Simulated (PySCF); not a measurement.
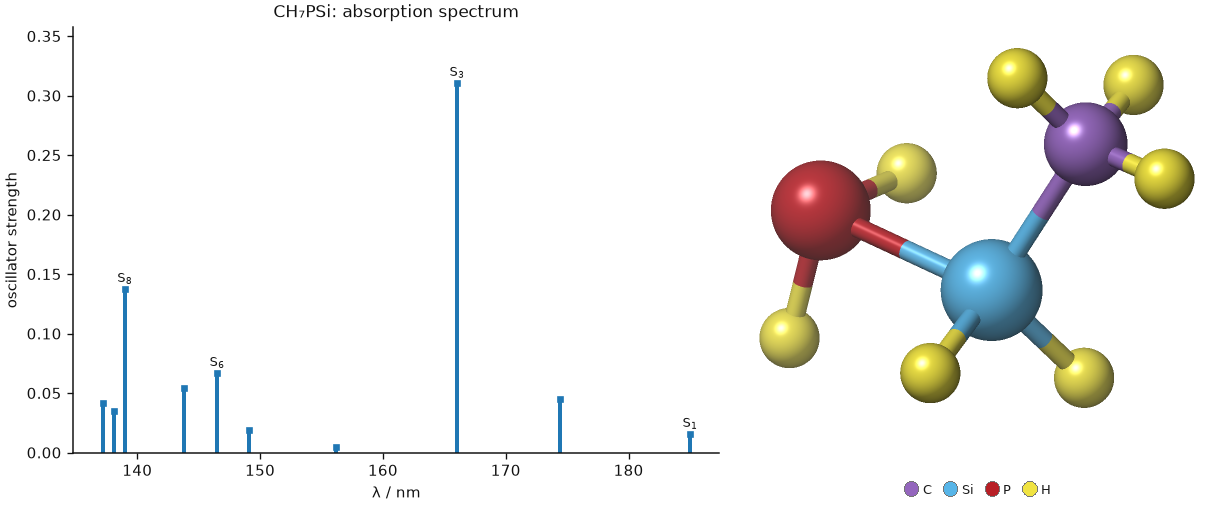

Computed absorption of CH₇PSi, SMILES C[SiH2]P. Vertical TDDFT excitations, LC-wPBE/def2-SVPD, PySCF 2.14.0, at a PBE0-D3(BJ)/def2-SVP geometry (no frequency check), gas phase. Only the first 10 singlet excitations are included.

Where is the lowest singlet, and is it bright?

Answer. S1 lies at 6.70 eV (185 nm) with f = 0.016, mainly HOMO → LUMO+3 (51 %); it is weak.

Which of the computed transitions is the brightest, and what character does the calculation give it?

Answer. S3 at 7.47 eV (166 nm), f = 0.311, mixed, the largest part being HOMO → LUMO+1 (37 %).

List the transitions behind the spectrum.

Answer.
| state | E (eV) | λ (nm) | f | main character |
| --- | --- | --- | --- | --- |
| S1 | 6.70 | 185 | 0.016 | HOMO → LUMO+3 (51 %) |
| S2 | 7.11 | 174 | 0.045 | HOMO → LUMO (63 %) |
| S3 | 7.47 | 166 | 0.311 | HOMO → LUMO+1 (37 %) |
| S4 | 7.94 | 156 | 0.005 | HOMO → LUMO+2 (41 %) |
| S5 | 8.31 | 149 | 0.019 | HOMO → LUMO+4 (45 %) |
| S6 | 8.46 | 146 | 0.067 | HOMO−1 → LUMO (64 %) |
| S7 | 8.62 | 144 | 0.055 | HOMO−1 → LUMO+1 (48 %) |
| S8 | 8.92 | 139 | 0.138 | HOMO−1 → LUMO+3 (46 %) |
| S9 | 8.98 | 138 | 0.035 | HOMO−1 → LUMO+2 (19 %) |
| S10 | 9.04 | 137 | 0.042 | HOMO−2 → LUMO (41 %) |

Caveats: core orbitals are frozen in the response.

The TDDFT LC-wPBE/def2-SVPD run behind this (10 atoms in its input) needed 17 s on one thread of Arm Neoverse V2, with a peak memory of 0.56 GiB. The host was shared with other jobs.
